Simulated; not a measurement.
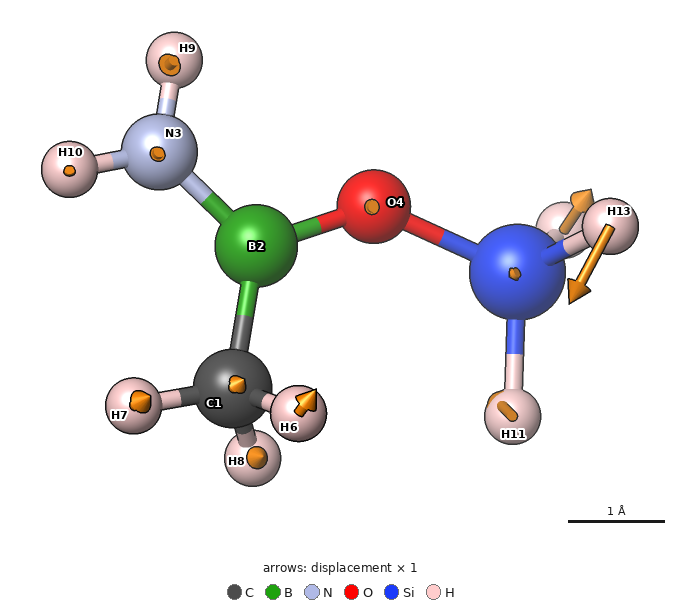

This is a relaxation of CH₈BNOSi. The starting structure is drawn; orange arrows show the displacements, at their true length. The two geometries are superimposed by the best rigid fit.

A ball-and-stick model, seen at a tilt.

The start comes from PBE-D4/def2-SVP.

Theory: RKS PBE0-D4/def2-TZVP.

The input:
```yaml
crystal:
  periodic: [false, false, false]
  atoms:
    - {symbol: C, position_ang: [-0.227019, 1.395486, -0.670548]}
    - {symbol: B, position_ang: [-0.246037, -0.192788, -0.692755]}
    - {symbol: N, position_ang: [-0.639057, -0.918041, -1.839151]}
    - {symbol: O, position_ang: [0.122611, -0.949145, 0.417896]}
    - {symbol: Si, position_ang: [0.680854, -0.650549, 1.964774]}
    - {symbol: H, position_ang: [0.797610, 1.777235, -0.471901]}
    - {symbol: H, position_ang: [-0.574942, 1.854989, -1.617220]}
    - {symbol: H, position_ang: [-0.864582, 1.791061, 0.148566]}
    - {symbol: H, position_ang: [-0.650265, -1.937865, -1.856700]}
    - {symbol: H, position_ang: [-0.934098, -0.475647, -2.706822]}
    - {symbol: H, position_ang: [0.447128, 0.777784, 2.385976]}
    - {symbol: H, position_ang: [-0.046760, -1.563052, 2.911258]}
    - {symbol: H, position_ang: [2.154757, -0.944266, 2.041426]}
basis:
  gaussian: {orbitals: def2-TZVP}
hamiltonian: {xc: pbe0, dispersion: d4}
relax: {f_tol: 0.005, max_steps: 150}
```

Atoms of which element are displaced furthest, and by how much?

Answer. Hydrogen: up to 0.95 Å, against 0.25 Å for carbon.

What happened in the run?

Answer. The energy falls by 1.68 kcal/mol in 27 geometry steps. Largest force component: 0.66 eV/Å at the start, 0.0036 eV/Å at the end. H13 moves most after the best rigid fit: 0.95 Å. Largest moves by element: H 0.95 Å, C 0.25 Å, N 0.16 Å, O 0.15 Å, Si 0.13 Å, B 0.04 Å. Among the contacts that change: O4–Si5 1.671 → 1.638 Å, Si5–H12 1.503 → 1.483 Å, Si5–H11 1.507 → 1.488 Å, Si5–H13 1.505 → 1.488 Å. Among the angles between lasting bonds that change: B2–O4–Si5 136.8° → 132.9°. Among other motions, groups turn about O4–Si5 by about 45°.

The PBE0-D4/def2-TZVP relaxation behind this (13 atoms in its input) took 94 s on 4 threads (processor not recorded). The program was a development build.
